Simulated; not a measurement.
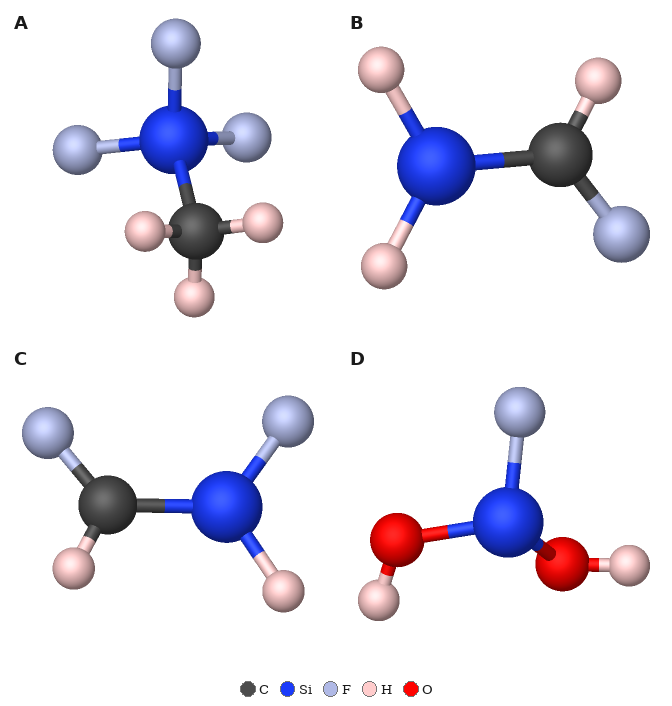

Source: calculation with the program.

```yaml
crystal:
  periodic: [false, false, false]
  atoms:
    - {symbol: F, position_ang: [-0.543265, -1.657329, 0.926803]}
    - {symbol: C, position_ang: [-0.244273, -0.840623, -0.095397]}
    - {symbol: Si, position_ang: [0.235539, 0.803768, 0.056922]}
    - {symbol: H, position_ang: [-0.338888, -1.338806, -1.057391]}
    - {symbol: H, position_ang: [0.523888, 1.541554, -1.185047]}
    - {symbol: H, position_ang: [0.367000, 1.491437, 1.354109]}
basis:
  gaussian: {orbitals: def2-TZVPP}
hamiltonian: {xc: {name: B3LYP}, dispersion: d4}
```

> Which picture belongs to the input above?

B. The file holds CH3FSi, `FC=[SiH2]`.

Timing: 4 timed runs behind this (inputs of 6 to 8 atoms) took 1.2 to 24 s of wall time each, on 2 to 4 threads (processor not recorded). The program was a development build.
